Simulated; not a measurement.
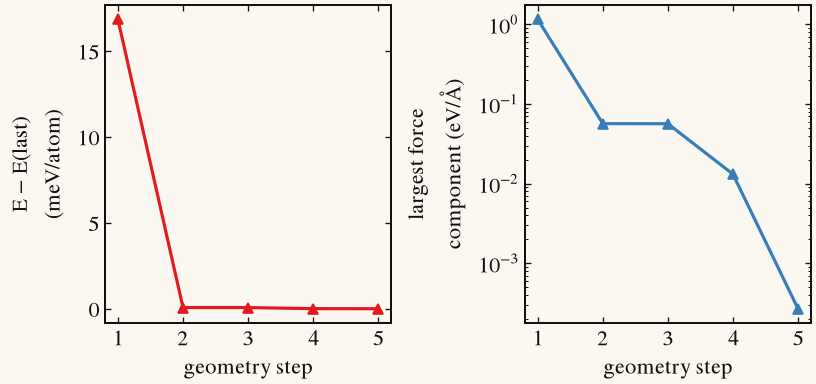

History of a geometry optimisation. AlCl₂ (3 atoms in the cell); the program, DFT PBE+D3(BJ), scalar-relativistic, plane waves, PAW; cutoff 420 eV, 1×1×1 k-mesh, Gaussian smearing of 0.005 eV, collinear spins. Only the atoms move.

The optimisation met its thresholds at geometry 5, counting the start as the first. The energy fell by about 17 meV/atom from the first step to the last. The largest force component goes from about 1.2 eV/Å at the start to 2.7 × 10⁻⁴ eV/Å at the end.

The PBE+D3(BJ) relaxation behind this (3 atoms in its input) needed 29 s of wall time on 4 threads (processor not recorded). The program was a development build.
